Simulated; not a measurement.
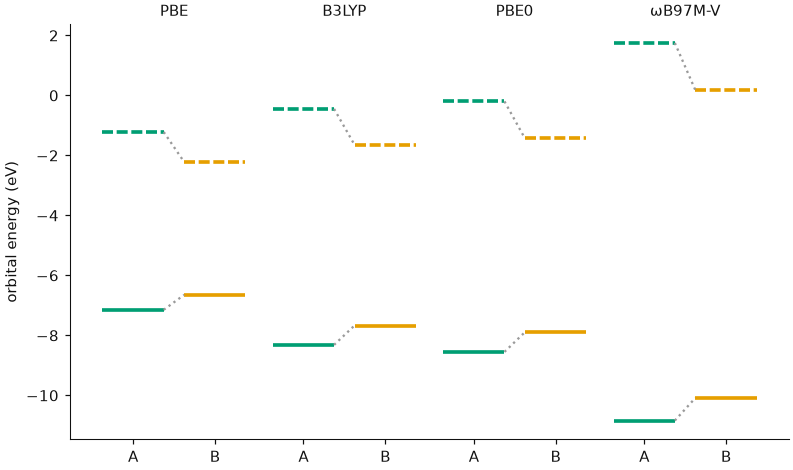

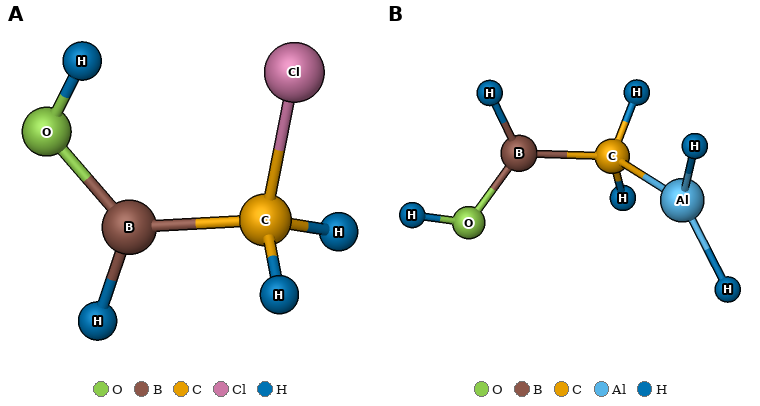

One change: A, CH₄BClO (SMILES OBCCl), becomes B, CH₆AlBO (SMILES OB[CH2][AlH2]). Cl on C is replaced by AlH₂. HOMO (solid) and LUMO (dashed) computed in def2-TZVPP at PBE0-D4/def2-TZVP geometries, both minima by their frequencies, gas phase. Empty levels above zero depend strongly on the basis.

Q: What does the change do to HOMO and LUMO?

A: PBE: the HOMO rises by 0.50 eV, the LUMO falls by 1.00 eV, and the separation goes from 5.93 to 4.43 eV. B3LYP: the HOMO rises by 0.65 eV, the LUMO falls by 1.20 eV, and the separation goes from 7.87 to 6.02 eV. PBE0: the HOMO rises by 0.66 eV, the LUMO falls by 1.23 eV, and the separation goes from 8.35 to 6.46 eV. ωB97M-V: the HOMO rises by 0.75 eV, the LUMO falls by 1.57 eV, and the separation goes from 12.59 to 10.27 eV.

Q: Do the functionals agree on the effect?

A: They agree on the direction for both levels; the HOMO shift lies between 0.50 and 0.75 eV and the LUMO shift between −1.57 and −1.00 eV, while the separations themselves differ by up to 6.7 eV between functionals.

Caveats: one conformer of each flexible molecule.
